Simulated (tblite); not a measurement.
## Frequency calculation of SiH$_{2}$

The run: frequency calculation of SiH$_{2}$, multiplicity 3, SMILES [SiH2]. Method and program: GFN2-xTB harmonic vibrations, gas phase (tblite 0.8.0).

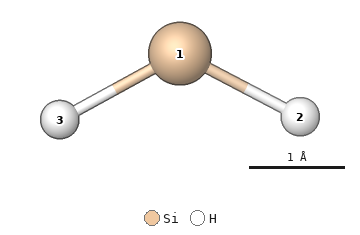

Fig. 1: The input geometry (ball-and-stick view, seen on its broad side; atoms are numbered from 1 in the order of the input). Bond lengths as drawn: H–Si 1.44 Å.

**Input**
```
{"job": {"kind": "ir", "xc": "GFN2-xTB", "basis": "xTB"}, "charge": 0, "multiplicity": 3}
Si     0.009856     0.455201    -0.005890
H     -1.263596    -0.223876    -0.023460
H      1.276702    -0.236401     0.004243
```

The first line tells a small driver script what to run in tblite; the rest is the geometry in Å.

Run as:
```bash
OMP_NUM_THREADS=1 python <driver script> task.json out
```

**The program's output**
```
mode    cm-1     km/mol
  1     690.9    124.15
  2    2314.9     19.90
  3    2405.2    674.56
ZPE 32.365  H(298)-E 42.587  G(298)-E -21.450 kJ/mol  S 214.78 J/(mol K)
```

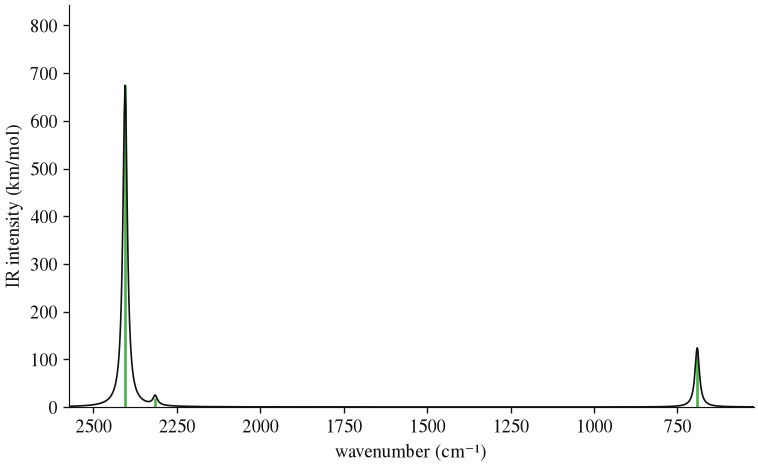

Fig. 2: Harmonic infrared spectrum, unscaled: sticks (degenerate modes added up, dark ones marked on the axis) with a Lorentzian envelope of 16 cm⁻¹ full width, scaled to the tallest stick. 3 modes from 691 to 2405 cm⁻¹, none imaginary. The strongest line is at 2405 cm⁻¹ (675 km/mol). All modes, in cm⁻¹ (km/mol): 691 (124), 2315 (19.9), 2405 (675).

**Summary**

- outcome: converged
- total energy: −70.9776 eV
- zero-point energy: 7.7350 kcal/mol
- hardware: 1 CPU thread, shared host
- peak memory: 0.19 GiB

Time and hardware: the GFN2-xTB harmonic vibrations run behind this (3 atoms in its input) needed 0.04 s on one thread of AMD EPYC 9R45. The machine was shared with other jobs, which can slow a run.
